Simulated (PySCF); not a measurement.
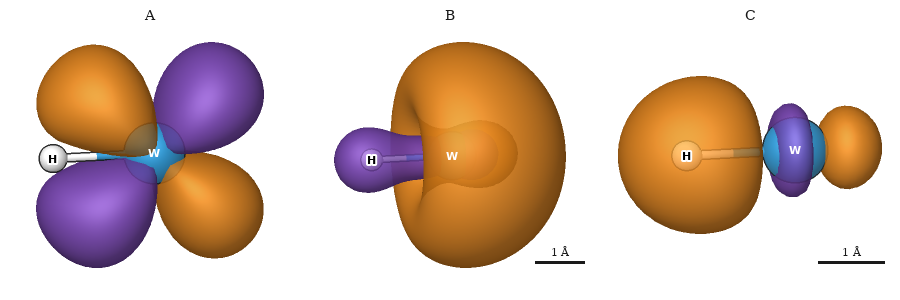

Figure. WH (sextet). Three frontier β-spin orbitals, each drawn at the value that holds 80 % of its norm (orange and purple are the two phases), in no order; of a degenerate pair one member is drawn.

Core potentials replace the inner electrons of W.

These are results of PySCF, PBE0/def2-TZVPP, non-relativistic Hamiltonian with scalar-relativistic core potentials where named, at a bond length of 1.713 Å, not measurements.

### Label each orbital by symmetry, say whether it is occupied, and order them by energy.

Orbital C: σ, occupied in this spin, −8.25 eV; shared between the atoms (H 55 %, W 45 %).
Orbital B: σ, empty in this spin, −1.66 eV; almost wholly on W.
Orbital A: π, empty in this spin, −0.19 eV; mainly on W (100 %).
